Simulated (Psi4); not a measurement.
## Geometry relaxation, with input and output: GeH4

- system: GeH4, SMILES [GeH4]
- method: B3LYP/def2-TZVP, RKS, dispersion D3(BJ) (Psi4 1.11)

The geometry comes from this level: PBE0-D4/def2-TZVP.

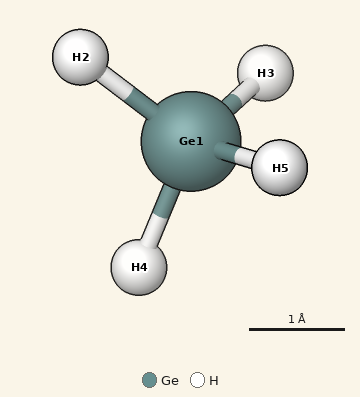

The starting structure (ball-and-stick view, seen at a tilt; atoms are numbered from 1 in the order of the input). Sticks mark near contacts.

Input file (run.py):
```python
import numpy as np
from ase.calculators.psi4 import Psi4
from ase.io import read
from ase.optimize import BFGSLineSearch

a = read('geh4.xyz')
calc = Psi4(atoms=a, method='b3lyp-d3bj2b', basis='def2-TZVP', memory='1600MB', num_threads=1, charge=0, multiplicity=1, label='psi4-calc')
a.calc = calc

opt = BFGSLineSearch(a)
done = opt.run(fmax=0.02, steps=40)
print('converged:', done)
for s, p in zip(a.symbols, a.positions):
    print(f'{s:2s} {p[0]:12.6f} {p[1]:12.6f} {p[2]:12.6f}')
```

File geh4.xyz:
```
5
GeH4
Ge     0.000100     0.000100     0.000000
H      1.148100    -0.756300     0.680600
H     -1.238800    -0.030000     0.904200
H     -0.329200    -0.669100    -1.340600
H      0.419800     1.455400    -0.244100
```

Hardware: 1 thread of Intel Xeon (Granite Rapids), 64 GiB of memory available, shared host.

Command:
```bash
python run.py
```

Output:
```
gradient() will perform analytic gradient computation.

   => Loading Basis Set <=

    Name: DEF2-TZVP
    Role: ORBITAL
    Keyword: BASIS

   => B3LYP-D3(BJ): Empirical Dispersion <=

        s6 =       1.000000
        s8 =       1.988900
        a1 =       0.398100
        a2 =       4.421100

         ---------------------------------------------------------
                                   SCF
                              RKS Reference
                        1 Threads,   1525 MiB Core
         ---------------------------------------------------------

  ==> Geometry <==

    Molecular point group: c1
    Full point group: C1

    Geometry (in Angstrom), charge = 0, multiplicity = 1:

       Center              X                  Y                   Z               Mass
    ------------   -----------------  -----------------  -----------------  -----------------
         GE           0.000002471227     0.000006830809    -0.000003760195    73.921177761000
         H            1.149475433770    -0.757289304095     0.681451263289     1.007825032230
         H           -1.240313572432    -0.030134164973     0.905314083280     1.007825032230
         H           -0.329605240554    -0.669974433572    -1.342138940428     1.007825032230
         H            0.420262121587     1.456896881685    -0.244350606244     1.007825032230

  Running in c1 symmetry.

  Rotational constants: A =      2.65929  B =      2.65898  C =      2.65887 [cm^-1]
  Rotational constants: A =  79723.56614  B =  79714.12294  C =  79710.96777 [MHz]
  Nuclear repulsion =   45.367371476626239

  Charge       = 0
  Multiplicity = 1
  Electrons    = 36
  Nalpha       = 18
  Nbeta        = 18

  ==> Algorithm <==

  SCF Algorithm Type is DF.
  DIIS enabled.
  MOM disabled.
  Fractional occupation disabled.
  Guess Type is SAD.
  Energy threshold   = 1.00e-08
  Density threshold  = 1.00e-08
  Integral threshold = 1.00e-12

  ==> Primary Basis <==

  Basis Set: DEF2-TZVP
    Blend: DEF2-TZVP
    Number of shells: 32
    Number of basis functions: 72
    Number of Cartesian functions: 79
    Spherical Harmonics?: true
    Max angular momentum: 3

  ==> DFT Potential <==

   => LibXC <=

    Version 7.1.2

   => Composite Functional: B3LYP-D3BJ2B <=

    B3LYP-d3bj2b Hyb-GGA Exchange-Correlation Functional

    Deriv               =              1
    GGA                 =           TRUE
    Meta                =          FALSE

    Exchange Hybrid     =           TRUE
    MP2 Hybrid          =          FALSE

   => Exchange Functionals <=

    0.0800   Slater exchange
    0.7200         Becke 88

   => Exact (HF) Exchange <=

    0.2000               HF

   => Correlation Functionals <=

    0.1900   Vosko, Wilk & Nusair (VWN5_RPA)
    0.8100   Lee, Yang & Parr

   => LibXC Density Thresholds  <==

    XC_HYB_GGA_XC_B3LYP:  1.00E-15

   => Molecular Quadrature <=

    Radial Scheme          =       TREUTLER
    Pruning Scheme         =           NONE
    Nuclear Scheme         =       TREUTLER

    Blocking Scheme        =         OCTREE
    BS radius alpha        =              1
    Pruning alpha          =              1
    Radial Points          =             75
    Spherical Points       =            302
    Total Points           =         109005
    Total Blocks           =            869
    Max Points             =            256
    Max Functions          =             72
    Weights Tolerance      =       1.00E-15

   => Loading Basis Set <=

    Name: (DEF2-TZVP AUX)
    Role: JKFIT
    Keyword: DF_BASIS_SCF

  ==> Integral Setup <==

  DFHelper Memory: AOs need 0.015 GiB; user supplied 0.912 GiB.
  SCF_SUBTYPE=INCORE selected. In-core MEM_DF algorithm will be used.
  Using in-core AOs.

  ==> MemDFJK: Density-Fitted J/K Matrices <==

    J tasked:                   Yes
    K tasked:                   Yes
    wK tasked:                   No
    Memory [MiB]:               934
    Algorithm:                 Core
    Schwarz Cutoff:           1E-12
    Mask sparsity (%):       0.0000
    Fitting Condition:        1E-10

   => Auxiliary Basis Set <=

  Basis Set: (DEF2-TZVP AUX)
    Blend: DEF2-UNIVERSAL-JKFIT
    Number of shells: 84
    Number of basis functions: 338
    Number of Cartesian functions: 451
    Spherical Harmonics?: true
    Max angular momentum: 5

  Cached 100.0% of DFT collocation blocks in 0.205 [GiB].

  Minimum eigenvalue in the overlap matrix is 1.2794298586E-02.
  Reciprocal condition number of the overlap matrix is 2.6608679578E-03.
    Using symmetric orthogonalization.

  ==> Pre-Iterations <==

  SCF Guess: Superposition of Atomic Densities via on-the-fly atomic UHF (no occupation information).

   -------------------------
    Irrep   Nso     Nmo
   -------------------------
     A         72      72
   -------------------------
    Total      72      72
   -------------------------

  ==> Iterations <==

                           Total Energy        Delta E     RMS |[F,P]|

   @DF-RKS iter SAD: -2076.22040261243637   -2.07622e+03   0.00000e+00
   @DF-RKS iter   1: -2077.65325253283709   -1.43285e+00   4.43482e-02 ADIIS/DIIS
   @DF-RKS iter   2: -2065.80474219723055    1.18485e+01   1.37592e-01 ADIIS
   @DF-RKS iter   3: -2078.82351053127604   -1.30188e+01   2.92664e-02 ADIIS/DIIS
   @DF-RKS iter   4: -2079.44258918182004   -6.19079e-01   1.84892e-03 ADIIS/DIIS
   @DF-RKS iter   5: -2079.44442292697931   -1.83375e-03   3.81168e-04 ADIIS/DIIS
   @DF-RKS iter   6: -2079.44496260530605   -5.39678e-04   1.44868e-05 DIIS
   @DF-RKS iter   7: -2079.44496292970462   -3.24399e-07   4.58454e-07 DIIS
   @DF-RKS iter   8: -2079.44496293071961   -1.01500e-09   4.73113e-08 DIIS
   @DF-RKS iter   9: -2079.44496293072325   -3.63798e-12   3.34614e-09 DIIS
  Energy and wave function converged.

  ==> Post-Iterations <==

   Electrons on quadrature grid:
      Ntotal   =   35.9999997625 ; deviation = -2.375e-07

    Orbital Energies [Eh]
    ---------------------

    Doubly Occupied:

       1A   -398.734359     2A    -49.778232     3A    -44.298663
       4A    -44.298663     5A    -44.298663     6A     -6.212933
       7A     -4.384328     8A     -4.384328     9A     -4.384327
      10A     -1.208121    11A     -1.208121    12A     -1.208120
      13A     -1.205398    14A     -1.205398    15A     -0.566041
      16A     -0.347349    17A     -0.347322    18A     -0.347309

    Virtual:

      19A      0.025400    20A      0.042994    21A      0.043005
      22A      0.043029    23A      0.167708    24A      0.167710
      25A      0.192107    26A      0.192119    27A      0.192124
      28A      0.262676    29A      0.377467    30A      0.377472
      31A      0.377492    32A      0.454222    33A      0.506269
      34A      0.506291    35A      0.506307    36A      0.861993
      37A      0.861994    38A      0.905523    39A      0.905533
      40A      0.905555    41A      0.976941    42A      0.976960
      43A      0.976972    44A      1.139082    45A      1.139101
      46A      1.139114    47A      1.237803    48A      1.770190
      49A      1.770211    50A      1.770250    51A      1.797300
      52A      1.797326    53A      1.968670    54A      1.968844
      55A      1.968915    56A      2.230501    57A      2.292588
      58A      2.292616    59A      2.292648    60A      2.494150
      61A      2.601010    62A      2.601067    63A      2.601095
      64A      2.630980    65A      2.630984    66A      2.875111
      67A      2.875152    68A      2.875156    69A      4.325017
      70A      4.325092    71A      4.325117    72A      5.568542

    Final Occupation by Irrep:
              A
    DOCC [    18 ]
    NA   [    18 ]
    NB   [    18 ]

  @DF-RKS Final Energy: -2079.44496293072325

   => Energetics <=

    Nuclear Repulsion Energy =             45.3673714766262393
    One-Electron Energy =               -2987.2460457541228607
    Two-Electron Energy =                 927.2327460083326969
    DFT Exchange-Correlation Energy =     -64.7958534530454244
    Empirical Dispersion Energy =          -0.0031812085141005
    VV10 Nonlocal Energy =                  0.0000000000000000
    Total Energy =                      -2079.4449629307232499

Computation Completed

Properties will be evaluated at   0.000000,   0.000000,   0.000000 [a0]

Properties computed using the SCF density matrix

 Multipole Moments:

 ------------------------------------------------------------------------------------
     Multipole            Electronic (a.u.)      Nuclear  (a.u.)        Total (a.u.)
 ------------------------------------------------------------------------------------

 L = 1.  Multiply by 2.5417464519 to convert [e a0] to [Debye]
 Dipole X            :          0.0002454           -0.0001931            0.0000523
 Dipole Y            :          0.0007328           -0.0005337            0.0001991
 Dipole Z            :         -0.0004107            0.0002938           -0.0001169
 Magnitude           :                                                    0.0002367

 ------------------------------------------------------------------------------------

	total time  =          2 seconds =       0.03 minutes

         ------------------------------------------------------------
                                   SCF GRAD
         ------------------------------------------------------------

  ==> Geometry <==

    Molecular point group: c1
    Full point group: C1

    Geometry (in Angstrom), charge = 0, multiplicity = 1:

       Center              X                  Y                   Z               Mass
    ------------   -----------------  -----------------  -----------------  -----------------
         GE           0.000002471227     0.000006830809    -0.000003760195    73.921177761000
         H            1.149475433770    -0.757289304095     0.681451263289     1.007825032230
         H           -1.240313572432    -0.030134164973     0.905314083280     1.007825032230
         H           -0.329605240554    -0.669974433572    -1.342138940428     1.007825032230
         H            0.420262121587     1.456896881685    -0.244350606244     1.007825032230

  Nuclear repulsion =   45.367371476626239

  ==> Basis Set <==

  Basis Set: DEF2-TZVP
    Blend: DEF2-TZVP
    Number of shells: 32
    Number of basis functions: 72
    Number of Cartesian functions: 79
    Spherical Harmonics?: true
    Max angular momentum: 3

  ==> DFJKGrad: Density-Fitted SCF Gradients <==

    Gradient:                    1
    J tasked:                  Yes
    K tasked:                  Yes
    wK tasked:                  No
    Integrals threads:           1
    Memory [MiB]:             1144
    Schwarz Cutoff:          1E-12
    Fitting Condition:       1E-10

   => Auxiliary Basis Set <=

  Basis Set: (DEF2-TZVP AUX)
    Blend: DEF2-UNIVERSAL-JKFIT
    Number of shells: 84
    Number of basis functions: 338
    Number of Cartesian functions: 451
    Spherical Harmonics?: true
    Max angular momentum: 5

  ==> DFT Potential <==

   => LibXC <=

    Version 7.1.2

   => Composite Functional: B3LYP-D3BJ2B <=

    B3LYP-d3bj2b Hyb-GGA Exchange-Correlation Functional

    Deriv               =              1
    GGA                 =           TRUE
    Meta                =          FALSE

    Exchange Hybrid     =           TRUE
    MP2 Hybrid          =          FALSE

   => Exchange Functionals <=

    0.0800   Slater exchange
    0.7200         Becke 88

   => Exact (HF) Exchange <=

    0.2000               HF

   => Correlation Functionals <=

    0.1900   Vosko, Wilk & Nusair (VWN5_RPA)
    0.8100   Lee, Yang & Parr

   => LibXC Density Thresholds  <==

    XC_HYB_GGA_XC_B3LYP:  1.00E-15

   => Molecular Quadrature <=

    Radial Scheme          =       TREUTLER
    Pruning Scheme         =           NONE
    Nuclear Scheme         =       TREUTLER

    Blocking Scheme        =         OCTREE
    BS radius alpha        =              1
    Pruning alpha          =              1
    Radial Points          =             75
    Spherical Points       =            302
    Total Points           =         109005
    Total Blocks           =            869
    Max Points             =            256
    Max Functions          =             72
    Weights Tolerance      =       1.00E-15

  -Total Gradient:
     Atom            X                  Y                   Z
    ------   -----------------  -----------------  -----------------
       1       -0.000010910312     0.000032621145    -0.000025679794
       2        0.000008884187    -0.000021781813     0.000013143307
       3        0.000006904142    -0.000006944587    -0.000000859838
       4       -0.000001743433    -0.000003255523     0.000012690038
       5       -0.000005867966    -0.000001003480     0.000000215924

	total time  =          1 seconds =       0.02 minutes
```

Standard output:
```
Step[ FC]     Time          Energy          fmax
BFGSLineSearch:    0[  0] 00:42:03   -56584.579484       0.0317
BFGSLineSearch:    1[  2] 00:42:12   -56584.579603       0.0022
converged: True
Ge     0.000038     0.000124    -0.000039
H      1.149511    -0.757172     0.681416
H     -1.240278    -0.030017     0.905279
H     -0.329570    -0.669857    -1.342174
H      0.420298     1.457014    -0.244386
```

Trajectory as extended XYZ (Å, eV, eV/Å), 3 frames, from step=0 to step=2:
```
5
Properties=species:S:1:pos:R:3:forces:R:3 step=0 energy=-56584.57994
Ge    0.0001    0.0001    0.0000   -0.0011   0.0004  -0.0007
H     1.1481   -0.7563    0.6806    0.0242  -0.0149   0.0140
H    -1.2388   -0.0300    0.9042   -0.0253  -0.0003   0.0185
H    -0.3292   -0.6691   -1.3406   -0.0063  -0.0130  -0.0270
H     0.4198    1.4554   -0.2441    0.0085   0.0277  -0.0049
5
Properties=species:S:1:pos:R:3:forces:R:3 step=1 energy=-56584.58001
Ge    0.0001    0.0001    0.0000    0.0017  -0.0032   0.0027
H     1.1506   -0.7578    0.6821   -0.0180   0.0125  -0.0111
H    -1.2412   -0.0301    0.9061    0.0174   0.0008  -0.0130
H    -0.3297   -0.6704   -1.3432    0.0046   0.0095   0.0180
H     0.4208    1.4581   -0.2445   -0.0056  -0.0194   0.0031
5
Properties=species:S:1:pos:R:3:forces:R:3 step=2 energy=-56584.58006
Ge    0.0001    0.0001    0.0000    0.0006  -0.0017   0.0013
H     1.1496   -0.7572    0.6815   -0.0005   0.0011  -0.0007
H    -1.2402   -0.0300    0.9053   -0.0004   0.0004   0.0000
H    -0.3295   -0.6699   -1.3421    0.0001   0.0002  -0.0006
H     0.4204    1.4570   -0.2443    0.0003   0.0001   0.0000
```

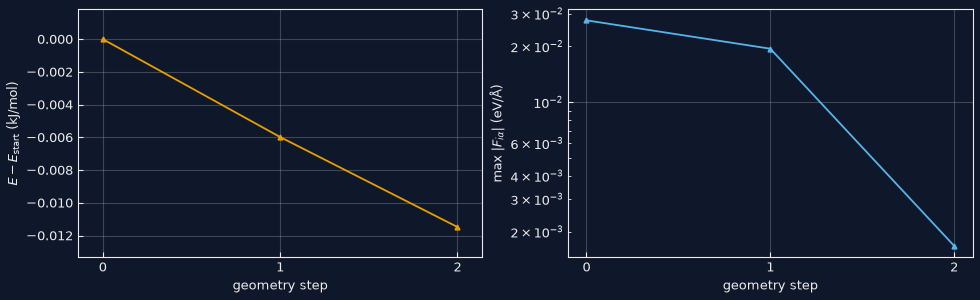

Progress of the relaxation, step by step (steps are counted from 0). Over 2 geometry steps the energy falls by 0.01 kJ/mol. The largest force component goes from 0.028 to 0.0017 eV/Å. The atoms keep their places after the best rigid fit (all moves are under 0.005 Å).

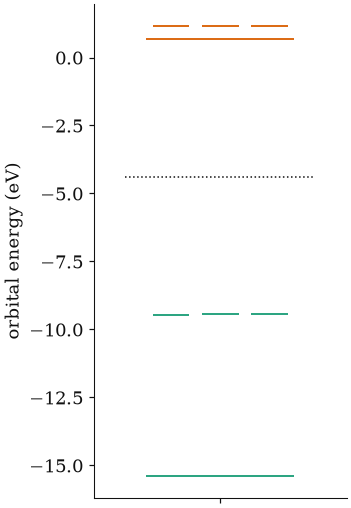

Orbital energies near the frontier; the dotted line parts filled from empty levels, and levels within 0.02 eV of each other stand side by side. Highest filled −9.45 eV, lowest empty 0.69 eV, 10.14 eV apart.

Results in brief:

| quantity | value |
| --- | --- |
| outcome | converged |
| total energy | −2079.444963 hartree |
| dispersion energy | −0.003181 hartree |
| basis functions | 72 |
| HOMO | −9.45 eV |
| LUMO | 0.69 eV |
| dipole moment | 0.00 D |
| wall time | 14 s |
| peak memory | 0.57 GiB |
